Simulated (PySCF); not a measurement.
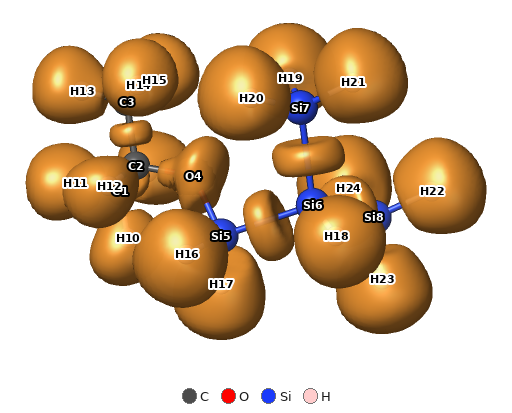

Figure. C$_{3}$H$_{16}$OSi$_{4}$ (SMILES CC(C)O[SiH2][SiH]([SiH3])[SiH3]). Isosurface of the ELF at 0.75 (orange), seen at a tilt. Core shells and regions of very low density are left out.

Geometry: PBE0-D3(BJ)/def2-SVP.

All numbers below come from PBE0/pcSseg-1, SCF density, gas phase, non-relativistic in PySCF 2.14.0.

```xyz
24

C     2.6304    1.1255   -0.9342
C     2.1346    0.0622    0.0299
C     2.4847   -1.3427   -0.4161
O     0.7229    0.1308    0.1532
Si   -0.1388    1.1689    1.1379
Si   -2.2714    0.2120    1.0469
Si   -1.8205   -2.0583    0.6666
Si   -3.4372    1.0875   -0.7866
H     2.1775    0.9754   -1.9264
H     2.3629    2.1347   -0.5851
H     3.7250    1.0825   -1.0391
H     2.5918    0.2422    1.0246
H     3.5738   -1.4673   -0.5097
H     2.1072   -2.0801    0.3070
H     2.0215   -1.5529   -1.3925
H     0.4440    1.1678    2.5210
H    -0.0967    2.5817    0.6379
H    -3.0401    0.4211    2.3156
H    -1.3088   -2.2274   -0.7259
H    -0.7965   -2.5608    1.6335
H    -3.0624   -2.8790    0.8230
H    -4.7368    0.3768   -0.9947
H    -3.7118    2.5456   -0.5958
H    -2.5935    0.9135   -2.0091
```

What do the ELF domains correspond to?

Answer. The surface consists of two regions between bonded C–C atoms (shared pairs), three regions between bonded Si–Si atoms (shared pairs), 16 regions around hydrogen nuclei and one region on O in which the atom's valence shell and bonds are merged. Profiles from the grid: C–O (1.42 Å): the ELF peaks at about 0.90 between the atoms, as expected for a shared but strongly polarised pair. C–C (1.52 Å): the ELF peaks at about 0.95 between the atoms: a shared electron pair.

The PBE0/pcSseg-1 NMR shielding run behind this (24 atoms in its input) took 1.7 min of wall time on one thread (processor not recorded).
